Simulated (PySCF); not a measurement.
# Excited-state calculation, with input and output: C5H2F5N

C5H2F5N, computed with TDDFT LC-wPBE/6-31G, vertical, gas phase, core orbitals frozen in the response (PySCF 2.14.0).

The run did not end well. The geometry comes from this level: GFN2-xTB.

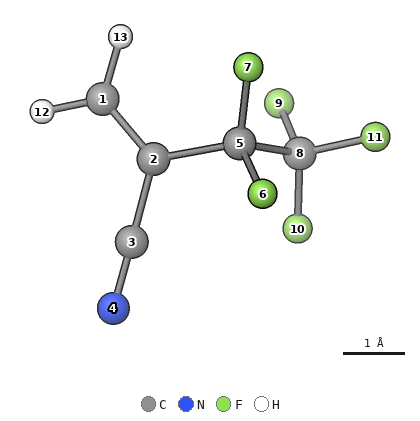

Fig. 1: The structure (ball-and-stick view, seen on its broad side; atoms are numbered from 1 in the order of the input). Bond lengths as drawn: C–C 1.33 to 1.56 Å, C–F 1.33 to 1.35 Å, C–H 1.08 Å and C–N 1.14 Å.

## Input
```
{"job": {"kind": "uv", "xc": "LC-wPBE", "basis": "6-31G", "nstates": 3, "ntriplets": 2, "tda": false, "scf": {"diis": false, "max_cycle": 86}}, "charge": 0, "multiplicity": 1}
C      1.631514    -0.709043     0.694271
C      0.706610     0.222133     0.478468
C      1.026988     1.588766     0.267071
N      1.297108     2.688243     0.106695
C     -0.769100    -0.112243     0.417640
F     -1.528852     0.812195     1.043928
F     -1.033250    -1.295350     1.017971
C     -1.246196    -0.221314    -1.060470
F     -0.522798    -1.146228    -1.700822
F     -1.081655     0.932258    -1.704711
F     -2.523030    -0.568043    -1.152166
H      2.676554    -0.452455     0.714944
H      1.361720    -1.738432     0.859453
```

The first line tells a small driver script what to run in PySCF; the rest is the geometry in Å.

Launched with:
```bash
OMP_NUM_THREADS=1 python <driver script> task.json out
```

## The program's output
```
final grid: 135800 points
cycle   1  E = -744.5599119564  dE =  2.627e+00  |g| = 1.371e+00  |ddm| = 4.002e+00
cycle   2  E = -744.4194469111  dE =  1.405e-01  |g| = 1.795e+00  |ddm| = 2.985e+00
cycle   3  E = -744.1526537866  dE =  2.668e-01  |g| = 2.123e+00  |ddm| = 3.199e+00
cycle   4  E = -743.4124162396  dE =  7.402e-01  |g| = 2.837e+00  |ddm| = 5.088e+00
cycle   5  E = -742.5118302269  dE =  9.006e-01  |g| = 3.420e+00  |ddm| = 5.903e+00
cycle   6  E = -737.6273635621  dE =  4.884e+00  |g| = 4.646e+00  |ddm| = 7.083e+00
cycle   7  E = -715.6311769955  dE =  2.200e+01  |g| = 7.199e+00  |ddm| = 3.314e+01
cycle   8  E = -672.0904707124  dE =  4.354e+01  |g| = 1.152e+01  |ddm| = 6.041e+01
cycle   9  E = -615.7924115203  dE =  5.630e+01  |g| = 1.030e+01  |ddm| = 5.960e+01
cycle  10  E = -527.0407475311  dE =  8.875e+01  |g| = 1.244e+01  |ddm| = 1.829e+02
[... 66 cycles left out ...]
cycle  77  E = -408.5770727169  dE =  2.038e+01  |g| = 9.412e+00  |ddm| = 3.202e+02
cycle  78  E = -428.9535073125  dE = -2.038e+01  |g| = 9.498e+00  |ddm| = 3.202e+02
cycle  79  E = -408.5770727169  dE =  2.038e+01  |g| = 9.412e+00  |ddm| = 3.202e+02
cycle  80  E = -428.9535073125  dE = -2.038e+01  |g| = 9.498e+00  |ddm| = 3.202e+02
cycle  81  E = -408.5770727169  dE =  2.038e+01  |g| = 9.412e+00  |ddm| = 3.202e+02
cycle  82  E = -428.9535073125  dE = -2.038e+01  |g| = 9.498e+00  |ddm| = 3.202e+02
cycle  83  E = -408.5770727169  dE =  2.038e+01  |g| = 9.412e+00  |ddm| = 3.202e+02
cycle  84  E = -428.9535073125  dE = -2.038e+01  |g| = 9.498e+00  |ddm| = 3.202e+02
cycle  85  E = -408.5770727169  dE =  2.038e+01  |g| = 9.412e+00  |ddm| = 3.202e+02
cycle  86  E = -428.9535073125  dE = -2.038e+01  |g| = 9.498e+00  |ddm| = 3.202e+02
SCF not converged, last energy = -428.9535073125
```

## Outcome

| quantity | value |
| --- | --- |
| outcome | not converged |
| total energy | −428.953507 hartree |
| HOMO | −68.77 eV |
| LUMO | −64.81 eV |
| dipole moment | 535.31 D |
| hardware | 1 CPU thread, shared host |
| wall time | 2.6 min |
| peak memory | 0.58 GiB |

## Diagnosis

Some settings of this run were drawn to be unusual or wrong. The run did not converge. At least one of its steps failed, so the values that rest on that step are not results.

Hardware used: one thread of Arm Neoverse N1. The machine was shared with other jobs.
